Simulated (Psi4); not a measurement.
**SiNH3ClO (SMILES [NH][SiH](O)Cl) at UMP3/def2-SVP**

What is the energy change on altering one bond length of SiNH3ClO at UMP3/def2-SVP? The job is set up through a Python script.

Program for the calculation: Psi4 1.11.

1 further run of the same task is left out (it didn't finish). Runs told in other sessions of the task aren't counted.

## 1. The system as given

SiNH3ClO: 7 atoms, total charge 0, spin state doublet. As SMILES, `[NH][SiH](O)Cl`. Geometry: relaxed at PBE0-D4/def2-TZVP. This is one conformer, not always the lowest.

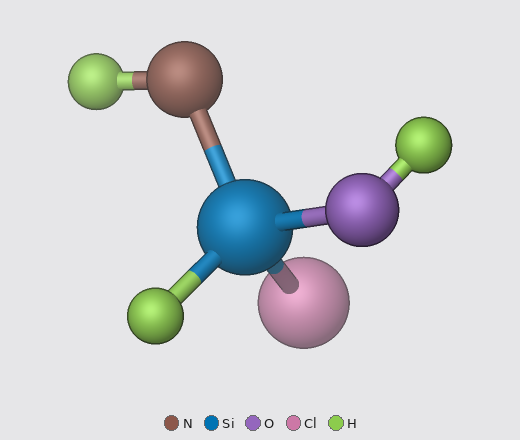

Viewed from a chosen angle; nitrogen brown, silicon blue, oxygen purple, chlorine pink, hydrogen green.

## 2. The energy at UMP3/def2-SVP

The input, job.py:

```python
import psi4

psi4.set_memory('2200 MB')
psi4.set_num_threads(1)
psi4.core.set_output_file('output.dat', False)

m = psi4.geometry("""
0 2
N     -0.58562613     2.10043059    -1.66125824
Si    -0.13965076    -0.21599570     0.62436551
O      2.76958261    -1.19109438     0.57598852
Cl    -2.62671931    -3.01203447    -0.41762947
H     -2.17601963     3.16963763    -1.42919987
H     -0.65875853     0.52950126     3.25921065
H      3.53303196    -1.50875734    -1.03783759
units au
symmetry c1
no_reorient
no_com
""")

psi4.set_options({
    'reference': 'uhf',
    'puream': True,
    'e_convergence': 1e-09,
    'd_convergence': 1e-08,
    'scf_type': 'pk',
    'num_frozen_docc': 12,
    'maxiter': 100,
    'mp_type': 'conv',
})

e_tot = psi4.energy('mp3/def2-SVP')
print(f'mp3/def2-SVP energy: {e_tot:.10f} Eh')
for k, v in sorted(psi4.core.scalar_variables().items()):
    print(f'{k:45s} {v:18.10f}')
```

Launch:

```bash
$ python job.py
```

output.dat:

```text
[...]
  Running in c1 symmetry.
[...]
  Nuclear repulsion =  216.933065398246640
[...]
  Multiplicity = 2
[...]
  Nalpha       = 25
  Nbeta        = 24
[...]
    Number of basis functions: 79
[...]
   @UHF iter   1:  -879.06958000702366   -7.69573e-01   6.39702e-03 ADIIS/DIIS
[...]
   @UHF iter  19:  -879.22719414487642   -1.81899e-12   4.04332e-09 DIIS
[...]
   @S^2 Observed:                7.572147444E-01
[...]
    Orbital Energies [Eh]
    ---------------------
    Alpha Occupied:
       1A   -104.786356     2A    -68.834939     3A    -20.570157
       4A    -15.595604     5A    -10.551143     6A     -8.025992
       7A     -8.023277     8A     -8.023076     9A     -6.197602
      10A     -4.309809    11A     -4.308616    12A     -4.307725
      13A     -1.346215    14A     -1.157501    15A     -1.092177
      16A     -0.770128    17A     -0.678669    18A     -0.610528
      19A     -0.589523    20A     -0.564585    21A     -0.536103
      22A     -0.496222    23A     -0.484434    24A     -0.464720
      25A     -0.453262
    Alpha Virtual:
[...]
  @UHF Final Energy:  -879.22719414487642
   => Energetics <=
    Nuclear Repulsion Energy =            216.9330653982466401
    One-Electron Energy =               -1647.5304447367216198
    Two-Electron Energy =                 551.3701851935986724
    Total Energy =                       -879.2271941448764210
  UHF NO Occupations:
  HONO-2 :   23  A 1.9993205
  HONO-1 :   24  A 1.9977346
  HONO-0 :   25  A 1.0000000
  LUNO+0 :   26  A 0.0022654
  LUNO+1 :   27  A 0.0006795
[...]
 Multipole Moments:
 ------------------------------------------------------------------------------------
     Multipole            Electronic (a.u.)      Nuclear  (a.u.)        Total (a.u.)
 ------------------------------------------------------------------------------------
 L = 1.  Multiply by 2.5417464519 to convert [e a0] to [Debye]
 Dipole X            :         27.7773395          -27.8538071           -0.0764676
 Dipole Y            :         47.3587682          -46.8638852            0.4948831
 Dipole Z            :          4.5369724           -4.5873102           -0.0503378
 Magnitude           :                                                    0.5032797
[...]
	SCS-MP2 Total Energy (a.u.)        :  -879.75715547026482
	SOS-MP2 Total Energy (a.u.)        :  -879.75161278528401
[...]
	SOS-PI-MP2 Total Energy (a.u.)     :  -879.79195268069986
[...]
	MP2 Total Energy (a.u.)            :  -879.76824084022644
[...]
	SCS-MP3 Total Energy (a.u.)        :  -879.76538823658086
[...]
	MP3 Total Energy (a.u.)            :  -879.80117190549072
[...]
```

Run time: 10 s. Hardware: 1 thread of Intel Xeon Platinum 8259CL at 2.50GHz (Skylake/Cascade Lake), shared host; peak memory 0.42 GiB.

## 3. The distorted shape

The input, clh3nosi.py:

```python
import psi4

psi4.set_memory('2200 MB')
psi4.set_num_threads(1)
psi4.core.set_output_file('psi4.out', False)

mol = psi4.geometry("""
0 2
N
Si 1 1.738152
O 2 1.623875 1 109.98931
Cl 2 2.055572 3 111.96506 1 114.5343
H 1 1.5323 2 114.76049 3 -162.93404
H 2 1.474843 3 106.05017 1 -126.59771
H 3 0.959578 2 117.95891 6 -170.42345
symmetry c1
""")

psi4.set_options({
    'reference': 'uhf',
    'puream': True,
    'e_convergence': 1e-09,
    'd_convergence': 1e-08,
    'scf_type': 'pk',
    'num_frozen_docc': 12,
    'maxiter': 100,
    'mp_type': 'conv',
    'soscf': True,
    'soscf_start_convergence': 0.001,
})

energy_value, wavefunction = psi4.energy("mp3/def2-SVP", molecule=mol, return_wfn=True)
print(f'mp3/def2-SVP energy: {energy_value:.10f} Eh')
```

Launch:

```bash
$ python clh3nosi.py
```

psi4.out:

```text
[...]
  Running in c1 symmetry.
[...]
  Nuclear repulsion =  214.905639035445176
[...]
  Multiplicity = 2
[...]
  Nalpha       = 25
  Nbeta        = 24
[...]
    Number of basis functions: 79
[...]
   @UHF iter   1:  -878.97737256907112   -9.48286e-01   6.28349e-03 DIIS/ADIIS
[...]
   @UHF iter  73:  -879.13851910040239   -1.70530e-12   4.79222e-09 SOSCF, nmicro=conv
[...]
   @S^2 Observed:                1.054873557E+00
[...]
    Orbital Energies [Eh]
    ---------------------
    Alpha Occupied:
       1A   -104.788105     2A    -68.838692     3A    -20.578110
       4A    -15.633338     5A    -10.552860     6A     -8.027677
       7A     -8.024958     8A     -8.024817     9A     -6.202017
      10A     -4.314109    11A     -4.312745    12A     -4.312259
      13A     -1.354467    14A     -1.143469    15A     -1.090431
      16A     -0.771017    17A     -0.647762    18A     -0.605019
      19A     -0.594342    20A     -0.563411    21A     -0.528955
      22A     -0.503664    23A     -0.491462    24A     -0.466432
      25A     -0.457548
    Alpha Virtual:
[...]
  @UHF Final Energy:  -879.13851910040239
   => Energetics <=
    Nuclear Repulsion Energy =            214.9056390354451764
    One-Electron Energy =               -1643.3508256248974249
    Two-Electron Energy =                 549.3066674890499144
    Total Energy =                       -879.1385191004023909
  UHF NO Occupations:
  HONO-2 :   23  A 1.9975145
  HONO-1 :   24  A 1.8380827
  HONO-0 :   25  A 1.0000000
  LUNO+0 :   26  A 0.1619173
  LUNO+1 :   27  A 0.0024855
[...]
 Multipole Moments:
 ------------------------------------------------------------------------------------
     Multipole            Electronic (a.u.)      Nuclear  (a.u.)        Total (a.u.)
 ------------------------------------------------------------------------------------
 L = 1.  Multiply by 2.5417464519 to convert [e a0] to [Debye]
 Dipole X            :         -3.4313064            3.6813111            0.2500047
 Dipole Y            :          1.2350409           -1.2658152           -0.0307742
 Dipole Z            :          1.6566626           -1.9193050           -0.2626424
 Magnitude           :                                                    0.3639099
[...]
	SCS-MP2 Total Energy (a.u.)        :  -879.66005607535442
	SOS-MP2 Total Energy (a.u.)        :  -879.65408720858807
[...]
	SOS-PI-MP2 Total Energy (a.u.)     :  -879.69374629383310
[...]
	MP2 Total Energy (a.u.)            :  -879.67199380888735
[...]
	SCS-MP3 Total Energy (a.u.)        :  -879.66863822421749
[...]
	MP3 Total Energy (a.u.)            :  -879.70632240433963
[...]
```

On the terminal:

```text
mp3/def2-SVP energy: -879.7063224043 Eh
```

It took 40 s on 1 thread of Intel Xeon Platinum 8259CL at 2.50GHz (Skylake/Cascade Lake), shared host; peak memory 0.41 GiB.

## 4. Summary of results

Level: UMP3/def2-SVP, 12 core orbitals frozen.

```
                                                                   quantity          value
                                                  first shape: total energy  -879.80117 Eh
    first shape: HOMO energy (Hartree–Fock orbitals) (highest over α and β)      -11.76 eV
     first shape: LUMO energy (Hartree–Fock orbitals) (lowest over α and β)        1.90 eV
                  first shape: correlation energy (12 core orbitals frozen)     -574.0 mEh
                             first shape: ⟨S²⟩ of the reference determinant          0.757
                                              distorted shape: total energy  -879.70632 Eh
distorted shape: HOMO energy (Hartree–Fock orbitals) (highest over α and β)      -11.47 eV
 distorted shape: LUMO energy (Hartree–Fock orbitals) (lowest over α and β)        1.98 eV
              distorted shape: correlation energy (12 core orbitals frozen)     -567.8 mEh
                         distorted shape: ⟨S²⟩ of the reference determinant          1.055
          energy change with the N1–H5 bond stretched from 1.022 to 1.532 Å       2.581 eV
```

What this shows: With the N1–H5 bond stretched from 1.022 to 1.532 Å the energy rises by 2.58 eV (249 kJ/mol). The first shape isn't relaxed at this level, so the change isn't measured from a minimum. ⟨S²⟩ (distorted shape) is 1.05 where a pure doublet has 0.75: the reference is spin-contaminated.
